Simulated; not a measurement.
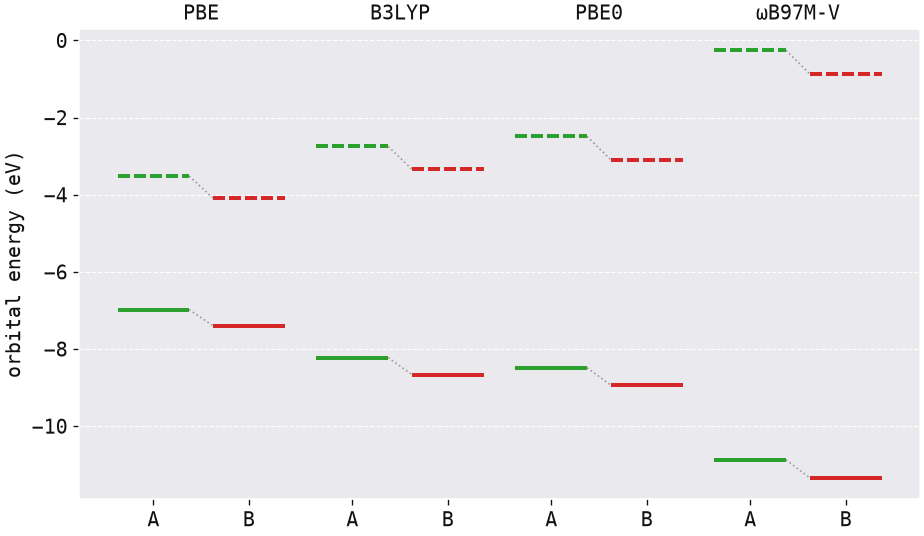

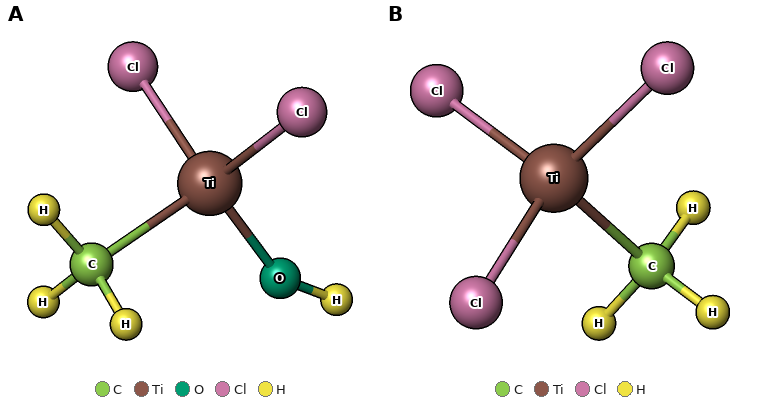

One change: A, CH₄Cl₂OTi (SMILES [CH3][Ti]([OH])([Cl])[Cl]), becomes B, CH₃Cl₃Ti (SMILES [CH3][Ti]([Cl])([Cl])[Cl]). OH on Ti is replaced by Cl. HOMO (solid) and LUMO (dashed) computed in def2-TZVPP at PBE0-D4/def2-TZVP geometries, both minima by their frequencies, gas phase.

Q: What does the change do to HOMO and LUMO?

A: PBE: the HOMO falls by 0.42 eV, the LUMO falls by 0.57 eV, and the separation goes from 3.46 to 3.31 eV. B3LYP: the HOMO falls by 0.44 eV, the LUMO falls by 0.59 eV, and the separation goes from 5.47 to 5.32 eV. PBE0: the HOMO falls by 0.45 eV, the LUMO falls by 0.61 eV, and the separation goes from 6.00 to 5.84 eV. ωB97M-V: the HOMO falls by 0.47 eV, the LUMO falls by 0.62 eV, and the separation goes from 10.62 to 10.47 eV.

Q: Do the functionals agree on the effect?

A: They agree on the direction for both levels; the HOMO shift lies between −0.47 and −0.42 eV and the LUMO shift between −0.62 and −0.57 eV, while the separations themselves differ by up to 7.2 eV between functionals.
